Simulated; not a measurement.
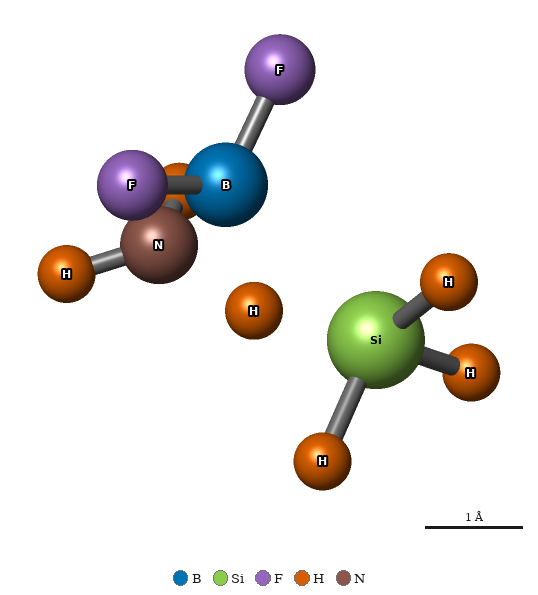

Fig. 1: The starting structure (ball-and-stick view, seen at a tilt). Bond lengths as drawn: B–F 1.34 Å, H–N 1.01 Å and H–Si 1.46 to 1.47 Å.

## BSiNH6F2: geometry relaxation (part 1 of 2)

- system: BSiNH6F2
- method: RKS BHLYP/def2-SVP

The input holds or restrains some coordinates. It belongs to a series of runs on one base structure; here: pulled along the bonds that form and break, towards end B.

### The input
```yaml
crystal:
  periodic: [false, false, false]
  atoms:
    - { symbol: B, position_ang: [-0.7737, -0.4174, -0.4347] }
    - { symbol: Si, position_ang: [1.2109, -0.7697, 0.6256] }
    - { symbol: F, position_ang: [-0.7243, -0.8148, -1.7163] }
    - { symbol: F, position_ang: [-1.815, -0.8788, 0.2771] }
    - { symbol: H, position_ang: [0.2202, 0.749, 0.1431] }
    - { symbol: "N", position_ang: [-0.8262, 1.3867, -0.4002] }
    - { symbol: H, position_ang: [2.3917, -0.5051, -0.2015] }
    - { symbol: H, position_ang: [1.4514, -0.1668, 1.9438] }
    - { symbol: H, position_ang: [1.167, -2.2131, 0.8518] }
    - { symbol: H, position_ang: [-1.5306, 1.7785, 0.201] }
    - { symbol: H, position_ang: [-0.7715, 1.8517, -1.2897] }
basis:
  gaussian: { orbitals: def2-SVP }
hamiltonian:
  xc: { name: BHLYP }
relax:
  f_tol: 0.15
  max_steps: 25
  restrain:
    - { distance: [0, 5], at: 1.55, k: 30.0 }
    - { distance: [4, 1], at: 1.42, k: 30.0 }
    - { distance: [0, 1], at: 3.25, k: 30.0 }
    - { distance: [4, 5], at: 2.32, k: 30.0 }
output:
  orbitals: {}
```

Machine: 2 threads of Intel Xeon @ 2.60GHz (Ice Lake), 24 GiB of memory available, shared host.

Run as:
```bash
dft run input.yaml --threads 2 --pin off --max-ram 3072MiB --backend cpu --events-out ev --progress --plain --runs-dir out
```

### Log
```
The last accepted step is kept in [file] (removed where the run ends without a failure and the disk answers)
Engine: dft, x86_64-unknown-linux-gnu
Functional definition: BHLYP
  parameter a = 0.5
  exchange = (1 - a)*b88_x + a*exact_x
  correlation = lyp_c
1104 factors; integrals over basis functions are off by at most 6.3e-4 eV
mean field evaluation 1: about -15560.7041 eV, gradient 4.8e1 eV
mean field evaluation 2: about -15559.9375 eV, gradient 5.2e1 eV
mean field evaluation 4: about -15564.8064 eV, gradient 2.2e0 eV
mean field evaluation 8: about -15564.9079 eV, gradient 1.0e-1 eV
mean field evaluation 16: about -15564.9079 eV, gradient 4.9e-5 eV
mean field -15564.90791878 eV, -571.9998157415 hartree, gradient 4.8e-5 eV, S^2 0.000000; 0 other end points of the search recorded, 0 dependent functions left out
the calculation of the forces begins
reference -15564.90808732 eV, -571.9998219354 hartree; 25, 25 occupied and 79, 79 virtual orbitals, 1104 factors
relax step   1: F+E_penalty+E_count = -15564.90791878 eV  Δ(F+E_penalty+E_count) = +0.000e0 eV  max|allowed force component| = 3.325e0 eV/Å  E_restraint = 32.68029612 eV  max|allowed force component, restraints' pulls added| = 2.763e1 eV/Å  Δτ_max = 0.0000 Å  (27 SCF iters, accepted)
  distance B 0 - N 5 = 1.8052 Å
  distance H 4 - Si 1 = 1.8764 Å
  distance B 0 - Si 1 = 2.2775 Å
  distance H 4 - N 5 = 1.3404 Å
these checks for a lower state are left out or cut short: starts, cluster_reference, orbital_swaps, neighbouring_geometries, increment
1104 factors; integrals over basis functions are off by at most 7.1e-4 eV
mean field -15564.78872424 eV, -571.9954354232 hartree, gradient 1.8e-5 eV, S^2 0.000000; 0 other end points of the search recorded, 0 dependent functions left out
[... from here on the field's lines of each further geometry are left out, up to the last ...]
relax step   2: F+E_penalty+E_count = -15564.78872424 eV  Δ(F+E_penalty+E_count) = +1.192e-1 eV  max|allowed force component| = 4.369e0 eV/Å  E_restraint = 16.74767258 eV  max|allowed force component, restraints' pulls added| = 2.105e1 eV/Å  Δτ_max = 0.1949 Å  (36 SCF iters, accepted)
relax step   3: F+E_penalty+E_count = -15565.74618478 eV  Δ(F+E_penalty+E_count) = -9.575e-1 eV  max|allowed force component| = 5.504e0 eV/Å  E_restraint = 6.28919459 eV  max|allowed force component, restraints' pulls added| = 1.330e1 eV/Å  Δτ_max = 0.1949 Å  (35 SCF iters, accepted)
relax step   4: F+E_penalty+E_count = -15566.85476813 eV  Δ(F+E_penalty+E_count) = -1.109e0 eV  max|allowed force component| = 3.196e0 eV/Å  E_restraint = 0.94874256 eV  max|allowed force component, restraints' pulls added| = 5.179e0 eV/Å  Δτ_max = 0.1949 Å  (28 SCF iters, accepted)
relax step   5: F+E_penalty+E_count = -15567.35530300 eV  Δ(F+E_penalty+E_count) = -5.005e-1 eV  max|allowed force component| = 6.239e0 eV/Å  E_restraint = 0.15195491 eV  max|allowed force component, restraints' pulls added| = 3.509e0 eV/Å  Δτ_max = 0.1956 Å  (29 SCF iters, accepted)
relax step   6: F+E_penalty+E_count = -15567.81668778 eV  Δ(F+E_penalty+E_count) = -4.614e-1 eV  max|allowed force component| = 1.796e0 eV/Å  E_restraint = 0.18490218 eV  max|allowed force component, restraints' pulls added| = 1.549e0 eV/Å  Δτ_max = 0.1948 Å  (29 SCF iters, accepted)
relax step   7: F+E_penalty+E_count = -15567.85016104 eV  Δ(F+E_penalty+E_count) = -3.347e-2 eV  max|allowed force component| = 3.318e0 eV/Å  E_restraint = 0.12709290 eV  max|allowed force component, restraints' pulls added| = 6.359e-1 eV/Å  Δτ_max = 0.0844 Å  (29 SCF iters, accepted)
relax step   8: F+E_penalty+E_count = -15567.86766191 eV  Δ(F+E_penalty+E_count) = -1.750e-2 eV  max|allowed force component| = 3.059e0 eV/Å  E_restraint = 0.13377404 eV  max|allowed force component, restraints' pulls added| = 3.177e-1 eV/Å  Δτ_max = 0.0754 Å  (29 SCF iters, accepted)
relax step   9: F+E_penalty+E_count = -15567.87669428 eV  Δ(F+E_penalty+E_count) = -9.032e-3 eV  max|allowed force component| = 2.887e0 eV/Å  E_restraint = 0.13542523 eV  max|allowed force component, restraints' pulls added| = 2.362e-1 eV/Å  Δτ_max = 0.0958 Å  (29 SCF iters, accepted)
the calculation of the forces begins
reference -15567.88233301 eV, -572.1091234486 hartree; 25, 25 occupied and 79, 79 virtual orbitals, 1104 factors
relax step  10: F+E_penalty+E_count = -15567.88215793 eV  Δ(F+E_penalty+E_count) = -5.464e-3 eV  max|allowed force component| = 2.763e0 eV/Å  E_restraint = 0.13842523 eV  max|allowed force component, restraints' pulls added| = 5.873e-2 eV/Å  Δτ_max = 0.0570 Å  (29 SCF iters, accepted)
  distance B 0 - N 5 = 1.4592 Å
  distance H 4 - Si 1 = 1.4457 Å
  distance B 0 - Si 1 = 3.2567 Å
  distance H 4 - N 5 = 2.3365 Å
1104 factors; integrals over basis functions are off by at most 5.7e-4 eV
mean field evaluation 96: about -15567.8822 eV, gradient 4.6e-4 eV
```

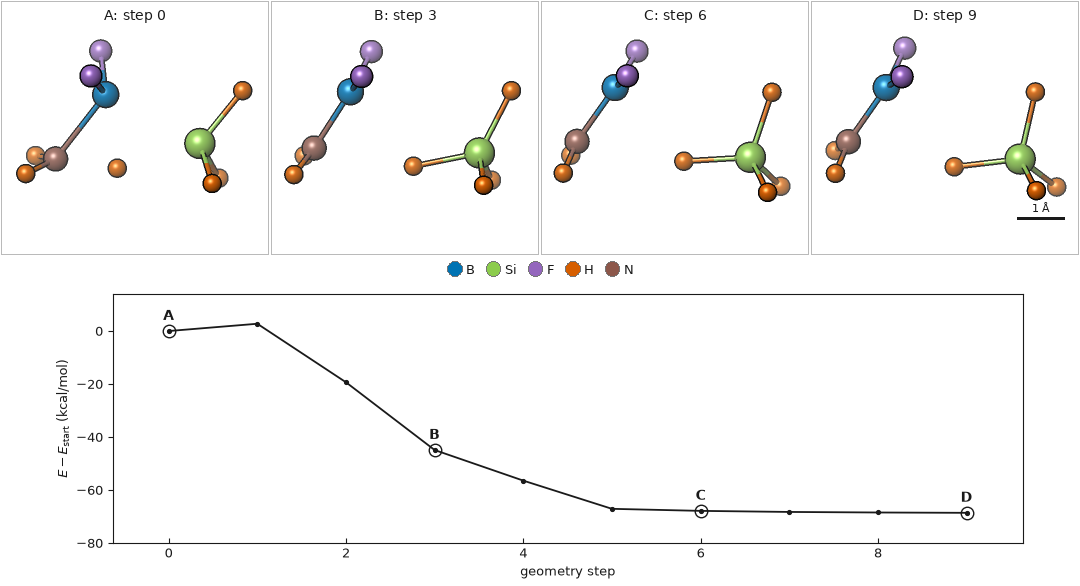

Fig. 2: Frames of the restrained relaxation (ball-and-stick view, seen at a tilt) above the curves, on which the letters mark them (the first geometry is step 0 here and step 1 in the log).

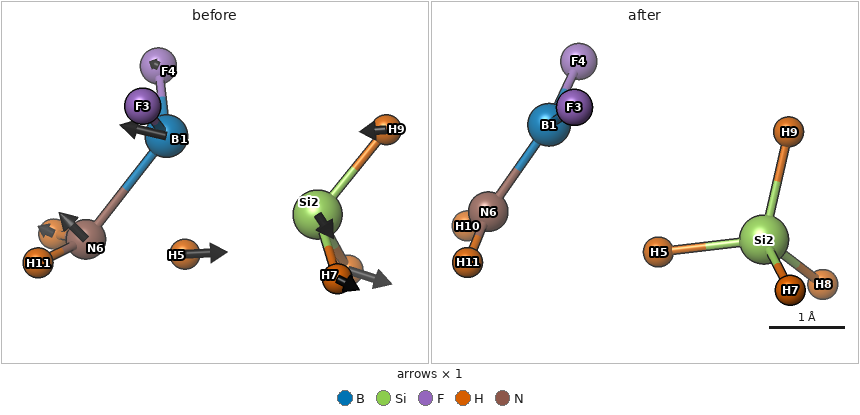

Fig. 3: Before (left) and after (right) the restrained relaxation, at one scale (ball-and-stick view, seen at a tilt). The black arrows give the displacements, at true length. Over 9 geometry steps the energy falls by 68.6 kcal/mol. Largest force component: 3.3 eV/Å at the start, 2.8 eV/Å at the end. The atom that moves furthest after the best rigid fit is B1 (0.65 Å). Largest moves by element: B 0.65 Å, H 0.63 Å, N 0.53 Å, Si 0.40 Å, F 0.14 Å. Among the contacts that change: Si2–H5 1.876 → 1.446 Å, B1–N6 1.805 → 1.459 Å, B1–F3 1.343 → 1.317 Å, Si2–H9 1.462 → 1.480 Å. New bonds form: Si2–H5 (1.88 → 1.45 Å). Among the angles that change: F3–B1–N6 108.4° → 120.6°, B1–N6–H10 114.9° → 122.1°, B1–N6–H11 116.3° → 122.0°. (Atoms are counted from 1 in the order of the input.)

```
mean field -15567.88215793 eV, -572.1091170144 hartree, gradient 1.9e-5 eV, S^2 0.000000; 1 other end points of the search recorded, 0 dependent functions left out
the calculation of the forces begins
reference -15567.88233301 eV, -572.1091234486 hartree; 25, 25 occupied and 79, 79 virtual orbitals, 1104 factors
Total energy: -15567.88233301 eV, -572.1091234486 hartree
Atom 0 at    -1.310820    -0.152604    -0.694606 Å, force    -0.158972     2.762565    -0.059336 eV/Å
Atom 1 at     1.542975    -0.629965     0.800166 Å, force     0.700299    -0.588644     0.298046 eV/Å
Atom 2 at    -0.712614    -0.803278    -1.670817 Å, force     0.033697     0.011282     0.044340 eV/Å
Atom 3 at    -1.947078    -0.845077     0.224681 Å, force    -0.003086     0.004593     0.002934 eV/Å
Atom 4 at     0.591906     0.384782     0.405355 Å, force    -0.122617     0.350825     0.014548 eV/Å
Atom 5 at    -1.281034     1.305432    -0.645224 Å, force    -0.440605    -2.550141    -0.308779 eV/Å
Atom 6 at     2.718368    -0.580743    -0.100656 Å, force    -0.004451    -0.003523     0.000093 eV/Å
Atom 7 at     1.986757    -0.383079     2.192576 Å, force    -0.000739     0.003908    -0.003057 eV/Å
Atom 8 at     0.916795    -1.968078     0.719224 Å, force     0.003617     0.003125     0.004004 eV/Å
Atom 9 at    -1.739690     1.823106     0.080267 Å, force     0.009683     0.006055     0.024861 eV/Å
Atom 10 at    -0.765664     1.849704    -1.310966 Å, force    -0.016825    -0.000046    -0.017654 eV/Å
Dipole moment:    -0.024129     0.526146     0.009363 e Å
```

### Trajectory as extended XYZ (Å, eV, eV/Å), 10 frames, from step=1 to step=10
```
11
Properties=species:S:1:pos:R:3:forces:R:3 step=1 energy=-15564.90792
B    -0.7737   -0.4174   -0.4347   -0.3643   1.8381  -0.0991
Si    1.2109   -0.7697    0.6256   -0.1835  -0.5338  -0.1838
F    -0.7243   -0.8148   -1.7163    0.4091   0.0666   0.3129
F    -1.8150   -0.8788    0.2771    0.4676   0.0736   0.1765
H     0.2202    0.7490    0.1431   -2.5423   1.7686  -1.3259
N    -0.8262    1.3867   -0.4002    1.9342  -3.3251   1.0213
H     2.3917   -0.5051   -0.2015    0.2575   0.1591  -0.2612
H     1.4514   -0.1668    1.9438   -0.0546   0.2666   0.2810
H     1.1670   -2.2131    0.8518   -0.1528  -0.4516   0.0071
H    -1.5306    1.7785    0.2010   -0.0493   0.0634   0.3053
H    -0.7715    1.8517   -1.2897    0.2785   0.0745  -0.2340
11
Properties=species:S:1:pos:R:3:forces:R:3 step=2 energy=-15564.78872
B    -0.9102   -0.3284   -0.5055   -0.8453   4.3692  -0.3363
Si    1.3087   -0.7467    0.6787   -0.8688   0.0357  -0.6184
F    -0.7268   -0.8203   -1.7281    0.4689  -0.0365   0.6722
F    -1.8267   -0.8850    0.2814    0.7847  -0.0276   0.0482
H     0.3540    0.6246    0.2110   -0.7915  -1.6765  -0.4642
N    -0.9098    1.3810   -0.4447    0.8689  -4.2855   0.4086
H     2.4033   -0.5016   -0.2078    1.0598   0.1157  -0.4836
H     1.4551   -0.1589    1.9586    0.5432   0.4234   1.4299
H     1.1672   -2.2130    0.8521   -0.3933   0.0856  -0.1681
H    -1.5405    1.7873    0.2042   -0.6758   0.4676   0.2913
H    -0.7745    1.8613   -1.2998   -0.1509   0.5289  -0.7797
```

Run time: the BHLYP/def2-SVP relaxation behind this (11 atoms in its input) took 26 s of wall time on 2 threads of Intel Xeon at 2.6 GHz (Ice Lake). The machine was shared, and the program was a development build.
